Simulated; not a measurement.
AlNH6O2F2: molecular dynamics (part 1 of 3)

- system: AlNH6O2F2
- method: RHF/6-31G*

It belongs to a series of runs on one base structure; here: dynamics from the highest image of the converged band. Figures and captions count atoms from 1; the log counts them from 0 in places.

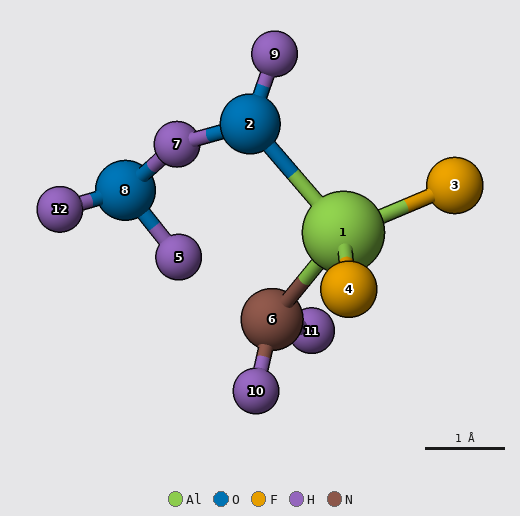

The starting structure (ball-and-stick view, seen at a tilt; atoms are numbered from 1 in the order of the input). Sticks mark near contacts. Bond lengths as drawn: Al–F 1.65 Å, Al–N 1.90 Å, Al–O 1.83 Å, H–N 1.01 Å and H–O 0.95 to 1.24 Å.

Input file
```yaml
crystal:
  periodic: [false, false, false]
  atoms:
    - { symbol: Al, position_ang: [0.685557, -0.860267, 0.738379] }
    - { symbol: O, position_ang: [1.300115, 0.022692, -0.741019] }
    - { symbol: F, position_ang: [0.753629, -2.476147, 0.39759] }
    - { symbol: F, position_ang: [1.500975, -0.360686, 2.08422] }
    - { symbol: H, position_ang: [-1.03918, 0.732341, -0.401637] }
    - { symbol: "N", position_ang: [-1.084998, -0.171693, 0.745158] }
    - { symbol: H, position_ang: [0.389534, 0.722962, -1.197345] }
    - { symbol: O, position_ang: [-0.64723, 1.227593, -1.292056] }
    - { symbol: H, position_ang: [1.859402, -0.422669, -1.363486] }
    - { symbol: H, position_ang: [-1.329048, 0.289448, 1.604295] }
    - { symbol: H, position_ang: [-1.789536, -0.872292, 0.590515] }
    - { symbol: H, position_ang: [-0.599222, 2.168718, -1.164611] }
basis:
  gaussian: { orbitals: "6-31G*" }
hamiltonian:
  xc: hf
md:
  timestep: 0.5
  n_steps: 200
  ensemble: nve
  temperature: 300.0
  initial_velocities: maxwell_boltzmann
  seed: 9558
```

Hardware: 2 threads of Intel Xeon @ 2.90GHz (Ice Lake), 16 GiB of memory available, shared host.

Launched with:
```bash
dft run input.yaml --threads 2 --pin off --max-ram 3072MiB --backend cpu --events-out ev --progress --plain --runs-dir out
```

What the program printed
```
Engine: dft, x86_64-unknown-linux-gnu
Functional definition: HF
  exchange = exact_x
  correlation = 0
1065 factors; integrals over basis functions are off by at most 4.6e-4 eV
mean field evaluation 1: about -17645.8653 eV, gradient 5.4e1 eV
mean field evaluation 2: about -17645.9226 eV, gradient 5.4e1 eV
mean field evaluation 4: about -17650.9763 eV, gradient 2.7e0 eV
mean field evaluation 8: about -17651.0034 eV, gradient 2.2e-1 eV
mean field -17651.00360980 eV, -648.6624183803 hartree, gradient 2.1e-5 eV, S^2 0.000000; 0 other end points of the search recorded, 0 dependent functions left out
the calculation of the forces begins
reference -17651.00360980 eV, -648.6624183803 hartree; 30, 30 occupied and 76, 76 virtual orbitals, 1065 factors
md step     0: t =     0.00 fs  T =   300.0 K  F+E_penalty+E_count = -17651.00360980 eV  E_kin = 0.387780 eV  conserved = -17650.61582981 eV  (32 SCF iters)
these checks for a lower state are left out or cut short: starts, cluster_reference, orbital_swaps, neighbouring_geometries, increment
1065 factors; integrals over basis functions are off by at most 4.6e-4 eV
mean field evaluation 16: about -17650.9944 eV, gradient 1.5e-4 eV
mean field -17650.99441664 eV, -648.6620805379 hartree, gradient 2.1e-5 eV, S^2 0.000000; 0 other end points of the search recorded, 0 dependent functions left out
the calculation of the forces begins
reference -17650.99441664 eV, -648.6620805379 hartree; 30, 30 occupied and 76, 76 virtual orbitals, 1065 factors
md step     1: t =     0.50 fs  T =   293.0 K  F+E_penalty+E_count = -17650.99441664 eV  E_kin = 0.378752 eV  conserved = -17650.61566433 eV  (32 SCF iters)
[... from here on the SCF iterations and repeated set-up lines of each step are left out, up to the last step ...]
md step     2: t =     1.00 fs  T =   274.1 K  F+E_penalty+E_count = -17650.96948844 eV  E_kin = 0.354308 eV  conserved = -17650.61518012 eV  (32 SCF iters)
md step     3: t =     1.50 fs  T =   249.0 K  F+E_penalty+E_count = -17650.93640905 eV  E_kin = 0.321813 eV  conserved = -17650.61459598 eV  (32 SCF iters)
md step     4: t =     2.00 fs  T =   224.4 K  F+E_penalty+E_count = -17650.90426046 eV  E_kin = 0.290079 eV  conserved = -17650.61418136 eV  (32 SCF iters)
md step     5: t =     2.50 fs  T =   205.3 K  F+E_penalty+E_count = -17650.87949500 eV  E_kin = 0.265394 eV  conserved = -17650.61410089 eV  (32 SCF iters)
md step     6: t =     3.00 fs  T =   192.7 K  F+E_penalty+E_count = -17650.86342996 eV  E_kin = 0.249116 eV  conserved = -17650.61431437 eV  (32 SCF iters)
md step     7: t =     3.50 fs  T =   184.3 K  F+E_penalty+E_count = -17650.85283679 eV  E_kin = 0.238218 eV  conserved = -17650.61461887 eV  (32 SCF iters)
md step     8: t =     4.00 fs  T =   176.6 K  F+E_penalty+E_count = -17650.84301893 eV  E_kin = 0.228229 eV  conserved = -17650.61478991 eV  (32 SCF iters)
md step     9: t =     4.50 fs  T =   167.5 K  F+E_penalty+E_count = -17650.83127675 eV  E_kin = 0.216569 eV  conserved = -17650.61470809 eV  (32 SCF iters)
md step    10: t =     5.00 fs  T =   158.1 K  F+E_penalty+E_count = -17650.81879656 eV  E_kin = 0.204389 eV  conserved = -17650.61440774 eV  (32 SCF iters)
md step    11: t =     5.50 fs  T =   151.7 K  F+E_penalty+E_count = -17650.81016186 eV  E_kin = 0.196114 eV  conserved = -17650.61404814 eV  (32 SCF iters)
md step    12: t =     6.00 fs  T =   152.5 K  F+E_penalty+E_count = -17650.81090254 eV  E_kin = 0.197072 eV  conserved = -17650.61383050 eV  (32 SCF iters)
md step    13: t =     6.50 fs  T =   162.8 K  F+E_penalty+E_count = -17650.82438801 eV  E_kin = 0.210497 eV  conserved = -17650.61389067 eV  (32 SCF iters)
md step    14: t =     7.00 fs  T =   182.2 K  F+E_penalty+E_count = -17650.84973138 eV  E_kin = 0.235508 eV  conserved = -17650.61422315 eV  (32 SCF iters)
md step    15: t =     7.50 fs  T =   206.7 K  F+E_penalty+E_count = -17650.88186261 eV  E_kin = 0.267175 eV  conserved = -17650.61468716 eV  (32 SCF iters)
md step    16: t =     8.00 fs  T =   231.0 K  F+E_penalty+E_count = -17650.91369632 eV  E_kin = 0.298615 eV  conserved = -17650.61508171 eV  (32 SCF iters)
md step    17: t =     8.50 fs  T =   250.7 K  F+E_penalty+E_count = -17650.93926833 eV  E_kin = 0.324038 eV  conserved = -17650.61523055 eV  (32 SCF iters)
md step    18: t =     9.00 fs  T =   264.2 K  F+E_penalty+E_count = -17650.95652597 eV  E_kin = 0.341494 eV  conserved = -17650.61503201 eV  (32 SCF iters)
md step    19: t =     9.50 fs  T =   274.2 K  F+E_penalty+E_count = -17650.96890603 eV  E_kin = 0.354417 eV  conserved = -17650.61448914 eV  (33 SCF iters)
md step    20: t =    10.00 fs  T =   287.4 K  F+E_penalty+E_count = -17650.98520848 eV  E_kin = 0.371478 eV  conserved = -17650.61373005 eV  (32 SCF iters)
md step    21: t =    10.50 fs  T =   313.0 K  F+E_penalty+E_count = -17651.01751550 eV  E_kin = 0.404520 eV  conserved = -17650.61299598 eV  (32 SCF iters)
md step    22: t =    11.00 fs  T =   359.7 K  F+E_penalty+E_count = -17651.07747694 eV  E_kin = 0.464912 eV  conserved = -17650.61256446 eV  (31 SCF iters)
md step    23: t =    11.50 fs  T =   432.9 K  F+E_penalty+E_count = -17651.17221309 eV  E_kin = 0.559556 eV  conserved = -17650.61265753 eV  (31 SCF iters)
md step    24: t =    12.00 fs  T =   532.1 K  F+E_penalty+E_count = -17651.30120680 eV  E_kin = 0.687741 eV  conserved = -17650.61346549 eV  (31 SCF iters)
md step    25: t =    12.50 fs  T =   648.7 K  F+E_penalty+E_count = -17651.45385152 eV  E_kin = 0.838526 eV  conserved = -17650.61532587 eV  (31 SCF iters)
md step    26: t =    13.00 fs  T =   763.1 K  F+E_penalty+E_count = -17651.60524624 eV  E_kin = 0.986438 eV  conserved = -17650.61880840 eV  (31 SCF iters)
md step    27: t =    13.50 fs  T =   839.8 K  F+E_penalty+E_count = -17651.70963640 eV  E_kin = 1.085506 eV  conserved = -17650.62412994 eV  (31 SCF iters)
md step    28: t =    14.00 fs  T =   829.4 K  F+E_penalty+E_count = -17651.70131887 eV  E_kin = 1.072093 eV  conserved = -17650.62922559 eV  (31 SCF iters)
md step    29: t =    14.50 fs  T =   698.8 K  F+E_penalty+E_count = -17651.53094177 eV  E_kin = 0.903327 eV  conserved = -17650.62761438 eV  (31 SCF iters)
md step    30: t =    15.00 fs  T =   498.0 K  F+E_penalty+E_count = -17651.25767225 eV  E_kin = 0.643738 eV  conserved = -17650.61393382 eV  (31 SCF iters)
md step    31: t =    15.50 fs  T =   386.5 K  F+E_penalty+E_count = -17651.10043266 eV  E_kin = 0.499526 eV  conserved = -17650.60090687 eV  (31 SCF iters)
md step    32: t =    16.00 fs  T =   490.9 K  F+E_penalty+E_count = -17651.24307872 eV  E_kin = 0.634520 eV  conserved = -17650.60855865 eV  (32 SCF iters)
md step    33: t =    16.50 fs  T =   736.7 K  F+E_penalty+E_count = -17651.57787128 eV  E_kin = 0.952212 eV  conserved = -17650.62565889 eV  (31 SCF iters)
md step    34: t =    17.00 fs  T =   940.6 K  F+E_penalty+E_count = -17651.84783286 eV  E_kin = 1.215761 eV  conserved = -17650.63207164 eV  (31 SCF iters)
md step    35: t =    17.50 fs  T =  1004.7 K  F+E_penalty+E_count = -17651.92688953 eV  E_kin = 1.298671 eV  conserved = -17650.62821834 eV  (31 SCF iters)
md step    36: t =    18.00 fs  T =   945.3 K  F+E_penalty+E_count = -17651.84372634 eV  E_kin = 1.221889 eV  conserved = -17650.62183734 eV  (32 SCF iters)
md step    37: t =    18.50 fs  T =   821.9 K  F+E_penalty+E_count = -17651.67932408 eV  E_kin = 1.062421 eV  conserved = -17650.61690267 eV  (32 SCF iters)
md step    38: t =    19.00 fs  T =   687.5 K  F+E_penalty+E_count = -17651.50273195 eV  E_kin = 0.888640 eV  conserved = -17650.61409233 eV  (32 SCF iters)
md step    39: t =    19.50 fs  T =   574.3 K  F+E_penalty+E_count = -17651.35521994 eV  E_kin = 0.742297 eV  conserved = -17650.61292324 eV  (32 SCF iters)
md step    40: t =    20.00 fs  T =   496.7 K  F+E_penalty+E_count = -17651.25467703 eV  E_kin = 0.641982 eV  conserved = -17650.61269522 eV  (32 SCF iters)
md step    41: t =    20.50 fs  T =   458.2 K  F+E_penalty+E_count = -17651.20502056 eV  E_kin = 0.592227 eV  conserved = -17650.61279352 eV  (34 SCF iters)
md step    42: t =    21.00 fs  T =   458.2 K  F+E_penalty+E_count = -17651.20505685 eV  E_kin = 0.592215 eV  conserved = -17650.61284153 eV  (31 SCF iters)
md step    43: t =    21.50 fs  T =   496.1 K  F+E_penalty+E_count = -17651.25405648 eV  E_kin = 0.641271 eV  conserved = -17650.61278504 eV  (32 SCF iters)
md step    44: t =    22.00 fs  T =   572.3 K  F+E_penalty+E_count = -17651.35260511 eV  E_kin = 0.739728 eV  conserved = -17650.61287687 eV  (31 SCF iters)
md step    45: t =    22.50 fs  T =   684.9 K  F+E_penalty+E_count = -17651.49889010 eV  E_kin = 0.885296 eV  conserved = -17650.61359449 eV  (30 SCF iters)
md step    46: t =    23.00 fs  T =   824.8 K  F+E_penalty+E_count = -17651.68174104 eV  E_kin = 1.066184 eV  conserved = -17650.61555666 eV  (30 SCF iters)
md step    47: t =    23.50 fs  T =   969.1 K  F+E_penalty+E_count = -17651.87199222 eV  E_kin = 1.252599 eV  conserved = -17650.61939369 eV  (31 SCF iters)
md step    48: t =    24.00 fs  T =  1075.2 K  F+E_penalty+E_count = -17652.01494008 eV  E_kin = 1.389765 eV  conserved = -17650.62517473 eV  (31 SCF iters)
md step    49: t =    24.50 fs  T =  1085.5 K  F+E_penalty+E_count = -17652.03378835 eV  E_kin = 1.403119 eV  conserved = -17650.63066972 eV  (31 SCF iters)
md step    50: t =    25.00 fs  T =   959.3 K  F+E_penalty+E_count = -17651.86925030 eV  E_kin = 1.239937 eV  conserved = -17650.62931364 eV  (31 SCF iters)
md step    51: t =    25.50 fs  T =   741.5 K  F+E_penalty+E_count = -17651.57401098 eV  E_kin = 0.958465 eV  conserved = -17650.61554646 eV  (31 SCF iters)
md step    52: t =    26.00 fs  T =   592.2 K  F+E_penalty+E_count = -17651.36725314 eV  E_kin = 0.765451 eV  conserved = -17650.60180248 eV  (31 SCF iters)
md step    53: t =    26.50 fs  T =   645.8 K  F+E_penalty+E_count = -17651.44320137 eV  E_kin = 0.834749 eV  conserved = -17650.60845219 eV  (32 SCF iters)
md step    54: t =    27.00 fs  T =   839.2 K  F+E_penalty+E_count = -17651.70964266 eV  E_kin = 1.084757 eV  conserved = -17650.62488597 eV  (31 SCF iters)
md step    55: t =    27.50 fs  T =   998.3 K  F+E_penalty+E_count = -17651.92137704 eV  E_kin = 1.290357 eV  conserved = -17650.63102039 eV  (31 SCF iters)
md step    56: t =    28.00 fs  T =  1029.7 K  F+E_penalty+E_count = -17651.95823415 eV  E_kin = 1.331012 eV  conserved = -17650.62722255 eV  (31 SCF iters)
md step    57: t =    28.50 fs  T =   950.2 K  F+E_penalty+E_count = -17651.84944540 eV  E_kin = 1.228243 eV  conserved = -17650.62120206 eV  (31 SCF iters)
md step    58: t =    29.00 fs  T =   816.3 K  F+E_penalty+E_count = -17651.67182211 eV  E_kin = 1.055096 eV  conserved = -17650.61672633 eV  (30 SCF iters)
md step    59: t =    29.50 fs  T =   676.5 K  F+E_penalty+E_count = -17651.48857936 eV  E_kin = 0.874412 eV  conserved = -17650.61416701 eV  (30 SCF iters)
md step    60: t =    30.00 fs  T =   560.9 K  F+E_penalty+E_count = -17651.33794835 eV  E_kin = 0.725063 eV  conserved = -17650.61288578 eV  (30 SCF iters)
md step    61: t =    30.50 fs  T =   485.5 K  F+E_penalty+E_count = -17651.23988628 eV  E_kin = 0.627589 eV  conserved = -17650.61229714 eV  (31 SCF iters)
md step    62: t =    31.00 fs  T =   457.9 K  F+E_penalty+E_count = -17651.20387828 eV  E_kin = 0.591820 eV  conserved = -17650.61205799 eV  (31 SCF iters)
md step    63: t =    31.50 fs  T =   481.0 K  F+E_penalty+E_count = -17651.23380567 eV  E_kin = 0.621764 eV  conserved = -17650.61204161 eV  (31 SCF iters)
md step    64: t =    32.00 fs  T =   555.0 K  F+E_penalty+E_count = -17651.32975556 eV  E_kin = 0.717403 eV  conserved = -17650.61235264 eV  (34 SCF iters)
md step    65: t =    32.50 fs  T =   675.4 K  F+E_penalty+E_count = -17651.48644916 eV  E_kin = 0.873079 eV  conserved = -17650.61337013 eV  (32 SCF iters)
md step    66: t =    33.00 fs  T =   829.4 K  F+E_penalty+E_count = -17651.68778796 eV  E_kin = 1.072078 eV  conserved = -17650.61571003 eV  (31 SCF iters)
md step    67: t =    33.50 fs  T =   989.1 K  F+E_penalty+E_count = -17651.89841299 eV  E_kin = 1.278460 eV  conserved = -17650.61995288 eV  (31 SCF iters)
md step    68: t =    34.00 fs  T =  1107.3 K  F+E_penalty+E_count = -17652.05710310 eV  E_kin = 1.431318 eV  conserved = -17650.62578494 eV  (31 SCF iters)
md step    69: t =    34.50 fs  T =  1126.0 K  F+E_penalty+E_count = -17652.08570385 eV  E_kin = 1.455497 eV  conserved = -17650.63020714 eV  (31 SCF iters)
md step    70: t =    35.00 fs  T =  1014.4 K  F+E_penalty+E_count = -17651.93800053 eV  E_kin = 1.311276 eV  conserved = -17650.62672464 eV  (30 SCF iters)
md step    71: t =    35.50 fs  T =   832.0 K  F+E_penalty+E_count = -17651.68841013 eV  E_kin = 1.075427 eV  conserved = -17650.61298324 eV  (30 SCF iters)
md step    72: t =    36.00 fs  T =   727.0 K  F+E_penalty+E_count = -17651.54314538 eV  E_kin = 0.939656 eV  conserved = -17650.60348916 eV  (31 SCF iters)
md step    73: t =    36.50 fs  T =   791.3 K  F+E_penalty+E_count = -17651.63453546 eV  E_kin = 1.022770 eV  conserved = -17650.61176556 eV  (31 SCF iters)
md step    74: t =    37.00 fs  T =   947.7 K  F+E_penalty+E_count = -17651.84963019 eV  E_kin = 1.224978 eV  conserved = -17650.62465254 eV  (31 SCF iters)
md step    75: t =    37.50 fs  T =  1057.4 K  F+E_penalty+E_count = -17651.99507097 eV  E_kin = 1.366815 eV  conserved = -17650.62825547 eV  (31 SCF iters)
md step    76: t =    38.00 fs  T =  1059.9 K  F+E_penalty+E_count = -17651.99488990 eV  E_kin = 1.370024 eV  conserved = -17650.62486551 eV  (31 SCF iters)
md step    77: t =    38.50 fs  T =   974.9 K  F+E_penalty+E_count = -17651.88046351 eV  E_kin = 1.260173 eV  conserved = -17650.62029014 eV  (31 SCF iters)
md step    78: t =    39.00 fs  T =   846.9 K  F+E_penalty+E_count = -17651.71163317 eV  E_kin = 1.094763 eV  conserved = -17650.61687065 eV  (31 SCF iters)
md step    79: t =    39.50 fs  T =   714.0 K  F+E_penalty+E_count = -17651.53757126 eV  E_kin = 0.922924 eV  conserved = -17650.61464771 eV  (31 SCF iters)
md step    80: t =    40.00 fs  T =   602.6 K  F+E_penalty+E_count = -17651.39209694 eV  E_kin = 0.778936 eV  conserved = -17650.61316102 eV  (32 SCF iters)
md step    81: t =    40.50 fs  T =   531.1 K  F+E_penalty+E_count = -17651.29861833 eV  E_kin = 0.686474 eV  conserved = -17650.61214413 eV  (33 SCF iters)
md step    82: t =    41.00 fs  T =   511.9 K  F+E_penalty+E_count = -17651.27332785 eV  E_kin = 0.661720 eV  conserved = -17650.61160794 eV  (33 SCF iters)
md step    83: t =    41.50 fs  T =   551.5 K  F+E_penalty+E_count = -17651.32464343 eV  E_kin = 0.712877 eV  conserved = -17650.61176669 eV  (33 SCF iters)
md step    84: t =    42.00 fs  T =   647.4 K  F+E_penalty+E_count = -17651.44977581 eV  E_kin = 0.836791 eV  conserved = -17650.61298517 eV  (33 SCF iters)
md step    85: t =    42.50 fs  T =   784.1 K  F+E_penalty+E_count = -17651.62933201 eV  E_kin = 1.013574 eV  conserved = -17650.61575826 eV  (32 SCF iters)
md step    86: t =    43.00 fs  T =   928.5 K  F+E_penalty+E_count = -17651.82071807 eV  E_kin = 1.200151 eV  conserved = -17650.62056669 eV  (34 SCF iters)
md step    87: t =    43.50 fs  T =  1026.1 K  F+E_penalty+E_count = -17651.95346998 eV  E_kin = 1.326317 eV  conserved = -17650.62715320 eV  (32 SCF iters)
md step    88: t =    44.00 fs  T =  1010.5 K  F+E_penalty+E_count = -17651.93873454 eV  E_kin = 1.306191 eV  conserved = -17650.63254322 eV  (32 SCF iters)
md step    89: t =    44.50 fs  T =   844.5 K  F+E_penalty+E_count = -17651.72088420 eV  E_kin = 1.091595 eV  conserved = -17650.62928924 eV  (32 SCF iters)
md step    90: t =    45.00 fs  T =   595.5 K  F+E_penalty+E_count = -17651.38274511 eV  E_kin = 0.769687 eV  conserved = -17650.61305783 eV  (32 SCF iters)
md step    91: t =    45.50 fs  T =   447.0 K  F+E_penalty+E_count = -17651.17805702 eV  E_kin = 0.577800 eV  conserved = -17650.60025707 eV  (32 SCF iters)
md step    92: t =    46.00 fs  T =   524.8 K  F+E_penalty+E_count = -17651.28820866 eV  E_kin = 0.678398 eV  conserved = -17650.60981104 eV  (33 SCF iters)
md step    93: t =    46.50 fs  T =   737.8 K  F+E_penalty+E_count = -17651.57991350 eV  E_kin = 0.953736 eV  conserved = -17650.62617800 eV  (32 SCF iters)
md step    94: t =    47.00 fs  T =   906.0 K  F+E_penalty+E_count = -17651.80204431 eV  E_kin = 1.171111 eV  conserved = -17650.63093369 eV  (32 SCF iters)
md step    95: t =    47.50 fs  T =   946.7 K  F+E_penalty+E_count = -17651.85052452 eV  E_kin = 1.223679 eV  conserved = -17650.62684540 eV  (32 SCF iters)
md step    96: t =    48.00 fs  T =   880.8 K  F+E_penalty+E_count = -17651.75981165 eV  E_kin = 1.138519 eV  conserved = -17650.62129298 eV  (32 SCF iters)
md step    97: t =    48.50 fs  T =   761.6 K  F+E_penalty+E_count = -17651.60160840 eV  E_kin = 0.984429 eV  conserved = -17650.61717891 eV  (32 SCF iters)
md step    98: t =    49.00 fs  T =   634.7 K  F+E_penalty+E_count = -17651.43494454 eV  E_kin = 0.820383 eV  conserved = -17650.61456128 eV  (32 SCF iters)
md step    99: t =    49.50 fs  T =   531.3 K  F+E_penalty+E_count = -17651.29963062 eV  E_kin = 0.686711 eV  conserved = -17650.61292000 eV  (33 SCF iters)
md step   100: t =    50.00 fs  T =   471.5 K  F+E_penalty+E_count = -17651.22146635 eV  E_kin = 0.609517 eV  conserved = -17650.61194953 eV  (33 SCF iters)
md step   101: t =    50.50 fs  T =   467.5 K  F+E_penalty+E_count = -17651.21585226 eV  E_kin = 0.604241 eV  conserved = -17650.61161131 eV  (33 SCF iters)
md step   102: t =    51.00 fs  T =   522.9 K  F+E_penalty+E_count = -17651.28799493 eV  E_kin = 0.675957 eV  conserved = -17650.61203787 eV  (33 SCF iters)
md step   103: t =    51.50 fs  T =   632.3 K  F+E_penalty+E_count = -17651.43081612 eV  E_kin = 0.817324 eV  conserved = -17650.61349191 eV  (33 SCF iters)
md step   104: t =    52.00 fs  T =   777.4 K  F+E_penalty+E_count = -17651.62123678 eV  E_kin = 1.004864 eV  conserved = -17650.61637280 eV  (31 SCF iters)
md step   105: t =    52.50 fs  T =   923.8 K  F+E_penalty+E_count = -17651.81514083 eV  E_kin = 1.194062 eV  conserved = -17650.62107901 eV  (32 SCF iters)
```

Run time: the run behind this (12 atoms in its input) needed 4.1 min of wall time on 2 threads of Intel Xeon Platinum 8375C (Ice Lake). The machine was shared with other jobs. The program was a development build.
